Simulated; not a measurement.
**C3H6BFSi: density, localisation and related maps**

Input file:

```
crystal:
  periodic: [false, false, false]
  atoms:
    - {symbol: C, position_ang: [-0.383520, 1.126077, 1.131799]}
    - {symbol: C, position_ang: [0.777497, 0.593854, 1.628396]}
    - {symbol: C, position_ang: [1.799060, 1.654020, -0.548629]}
    - {symbol: B, position_ang: [1.957484, 0.590181, 0.602637]}
    - {symbol: F, position_ang: [-0.676865, 3.282300, -0.832833]}
    - {symbol: Si, position_ang: [-0.083549, 1.761476, -0.608602]}
    - {symbol: H, position_ang: [-0.713293, 0.917239, -1.679104]}
    - {symbol: H, position_ang: [-1.332797, 1.119787, 1.697874]}
    - {symbol: H, position_ang: [0.803087, 0.118750, 2.626779]}
    - {symbol: H, position_ang: [2.852340, -0.236883, 0.636761]}
    - {symbol: H, position_ang: [2.358836, 1.480573, -1.485946]}
    - {symbol: H, position_ang: [2.103209, 2.644652, -0.136157]}
basis:
  gaussian:
    orbitals: def2-SVPD
output: {forces: true, orbitals: {seedname: orbitals}}
hamiltonian:
  xc: {name: PBE0}
```

Command:

```sh
dft run input.yaml --threads 2 --pin off --max-ram 4350MiB --events-out events.jsonl --progress --plain --runs-dir runs
```

Geometry: PBE-D3(BJ)/def2-SVP.

Method: isolated molecule in a Gaussian basis; Kohn-Sham density functional theory, functional PBE0.

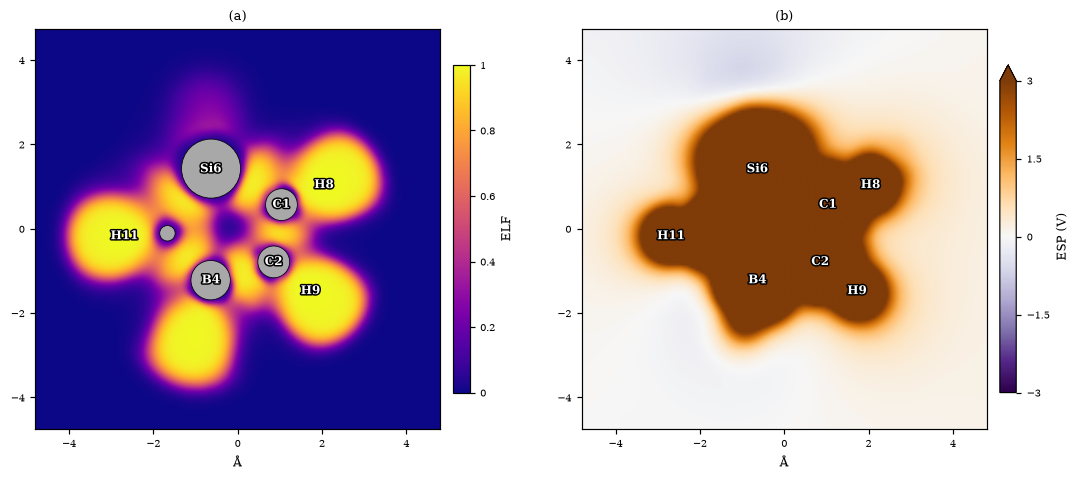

Figure 1. (a) electron localisation function; (b) electrostatic potential on the plane of atoms C2, C1 and H8. Grey discs cover the atomic cores in the ELF map.

Question: Interpret the plot.

Answer: The section cuts through C, B, Si and H sites.
C–C (1.37 Å): the ELF peaks at about 0.95 between the atoms: localised, covalent bonding.
C–B (1.56 Å): the ELF peaks at about 0.95 between the atoms, as expected for a shared electron pair.
C–Si (1.88 Å): the ELF peaks at about 0.95 between the atoms, as expected for a covalent bond.
C–H (1.11 Å): the ELF climbs to about 1 towards the hydrogen, as it does in any bond to H (a covalent bond by its length).
In this plane, outside the dense part of the molecule, the potential is most negative (−0.6 V) near F5, which lies off the plane.

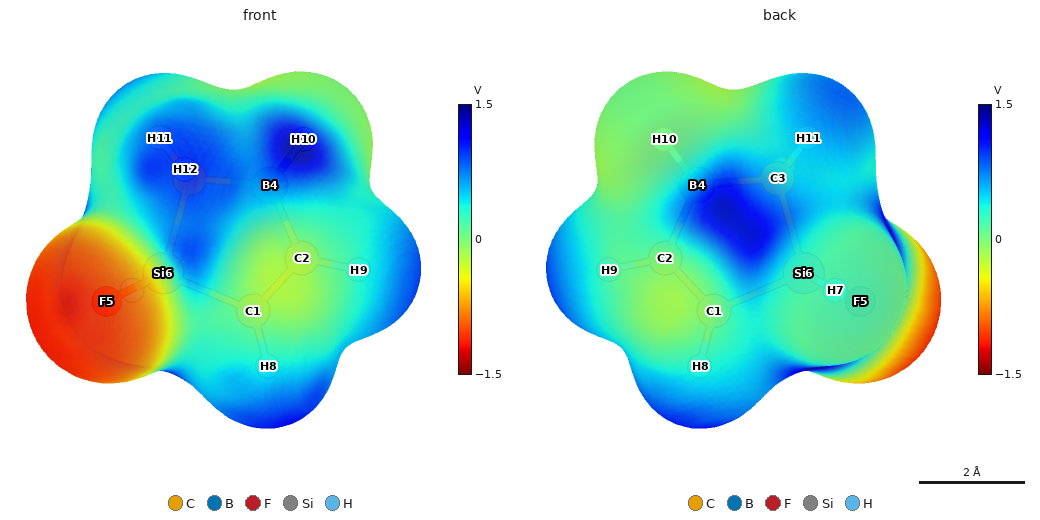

Figure 2. The molecular electrostatic potential painted on the density surface at 0.002 e/bohr³, seen from the front and from behind; the colour scale runs from red (negative) to blue (positive).

Question: Which sites attract a positive test charge, and which a negative one?

Answer: A positive charge is drawn to the negative regions and a negative charge to the positive ones. The most negative region (about −1.2 V) lies over F5, the most positive (about +1.3 V) over B4 and Si6.

Question: What dipole moment does the calculation give?

Answer: Its dipole moment is 1.42 D.

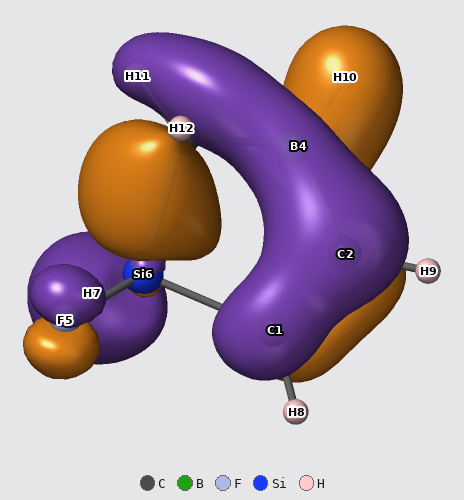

Figure 3. The HOMO−1 at ±0.1 Å⁻³ᐟ² (orange and purple are the two phases), seen across its widest extent.

Question: Where does this orbital lie, and at what energy?

Answer: Its weight (Hirshfeld) is mainly on C3 (about 20 %), C2 (about 15 %), Si6 (about 15 %), B4 (about 15 %), C1 (about 10 %) and H7 (about 10 %). Its energy is −8.69 eV.

Timing: the run behind this (12 atoms in its input) needed 7.2 s of wall time on 2 threads of Intel Xeon at 2.7 GHz. The host was shared, so the time is rough. The program was a development build.
